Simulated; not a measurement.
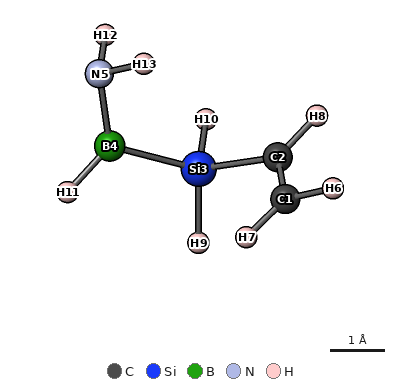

This is the input geometry for a relaxation of C$_{2}$H$_{8}$BNSi (coarse preliminary run). A ball-and-stick model, seen from a free direction.

The start comes from a force field.

All numbers below come from an electronic-structure code, RKS PBE-D4/def2-SVP.

Input file:
```yaml
crystal:
  periodic: [false, false, false]
  atoms:
    - {symbol: C, position_ang: [-1.640800, -0.502400, 1.239200]}
    - {symbol: C, position_ang: [-0.501800, 0.119900, 1.375200]}
    - {symbol: Si, position_ang: [0.948100, -0.476100, 0.432200]}
    - {symbol: B, position_ang: [0.750600, -0.273100, -1.467600]}
    - {symbol: N, position_ang: [0.382600, 1.075500, -2.080700]}
    - {symbol: H, position_ang: [-2.545100, -0.073000, 1.782200]}
    - {symbol: H, position_ang: [-1.795800, -1.296800, 0.558200]}
    - {symbol: H, position_ang: [-0.347900, 0.979500, 2.047500]}
    - {symbol: H, position_ang: [1.227800, -1.875000, 0.808100]}
    - {symbol: H, position_ang: [2.155500, 0.323300, 0.853900]}
    - {symbol: H, position_ang: [0.703400, -1.235600, -2.140200]}
    - {symbol: H, position_ang: [1.198900, 1.716400, -1.798800]}
    - {symbol: H, position_ang: [-0.515200, 1.482600, -1.594400]}
basis:
  gaussian: {orbitals: def2-SVP}
hamiltonian: {xc: pbe, dispersion: d4}
relax: {f_tol: 0.03, max_steps: 200}
```

Command:
```bash
dft run in.yaml --threads 4 --pin off --events-out ev --progress --plain --max-ram 10444MiB
```

> Predict the outcome.

The atom that moves furthest after the best rigid fit is H13 (2.26 Å). By element the largest moves are H 2.26 Å, C 0.85 Å, N 0.82 Å, B 0.60 Å, Si 0.34 Å. Among the contacts that change: B4–N5 1.526 → 1.397 Å, Si3–B4 1.921 → 2.029 Å, N5–H13 1.099 → 1.023 Å, C2–Si3 1.829 → 1.888 Å. Among the angles between lasting bonds that change: B4–N5–H12 103.8° → 123.5°, B4–N5–H13 110.3° → 123.4°, H12–N5–H13 106.5° → 113.1°. Among other motions, groups turn about Si3–B4 by about 60°, C2–Si3 by about 50°. After 23 geometry steps the energy has fallen by 208.9 kJ/mol. Largest force component: 3.2 eV/Å at the start, 0.021 eV/Å at the end.

Final geometry:

```xyz
13

C    -1.6213   -0.9247    1.9724
C    -0.8749    0.0265    1.3759
Si    0.6657   -0.3178    0.3398
B     0.3904    0.1832   -1.6068
N     1.1840    1.1609   -2.2110
H    -2.5326   -0.6822    2.5474
H    -1.3549   -1.9948    1.9123
H    -1.2042    1.0787    1.4749
H     0.9936   -1.7853    0.4947
H     1.8280    0.4674    0.9199
H    -0.4660   -0.3527   -2.2919
H     1.9305    1.6618   -1.7241
H     1.0821    1.4444   -3.1884
```

The end point in the same view:

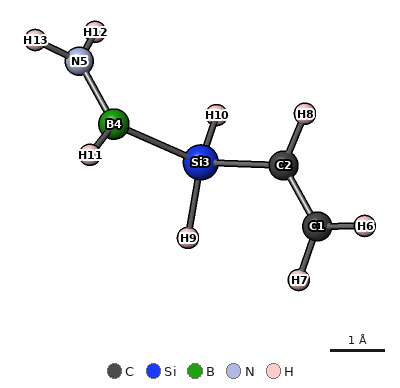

Timing: the run behind this (13 atoms in its input) needed 25 s (wall time) on 4 threads of Arm Neoverse V2. The host was shared with other jobs. The program was a development build.
